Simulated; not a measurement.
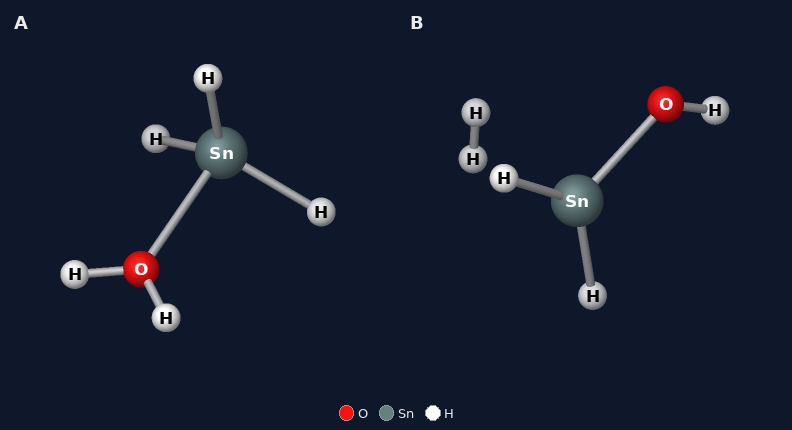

2 stationary structures of one formula. State: charge +1, singlet. Geometries: PBE0-D4/def2-TZVP. Electronic energies: RHF-CCSD(T) (frozen core)/def2-TZVPP, without zero-point energy. No frequency run is at hand to confirm each as a minimum. Each is one conformer, not always the lowest.

### Rank them by energy, lowest first.

A is lowest; B lies 130.7 kJ/mol above it (C1).

Give E(B) − E(A) in kJ/mol at these levels too: PBE-D4/def2-TZVPP; B3LYP-D4/def2-TZVPP; RHF-CCSD(T) (frozen core)/def2-TZVPP; ωB97M-V/def2-TZVPP; PBE0-D4/def2-TZVP; r2SCAN-D4/def2-TZVPP; PBE0-D4/def2-TZVPP.

```csv
level,E(B) − E(A) (kJ/mol)
PBE-D4/def2-TZVPP,+112.8
B3LYP-D4/def2-TZVPP,+122.1
RHF-CCSD(T) (frozen core)/def2-TZVPP,+130.7
ωB97M-V/def2-TZVPP,+132.5
PBE0-D4/def2-TZVP,+129.3
r2SCAN-D4/def2-TZVPP,+121.5
PBE0-D4/def2-TZVPP,+130.6
```

Timing: 14 timed runs behind this (inputs of 7 atoms) took 0.75 to 11 s of wall time each (median 1.3 s), on 2 threads of Intel Xeon 6975P-C. The hosts were shared, and the program was a development build.
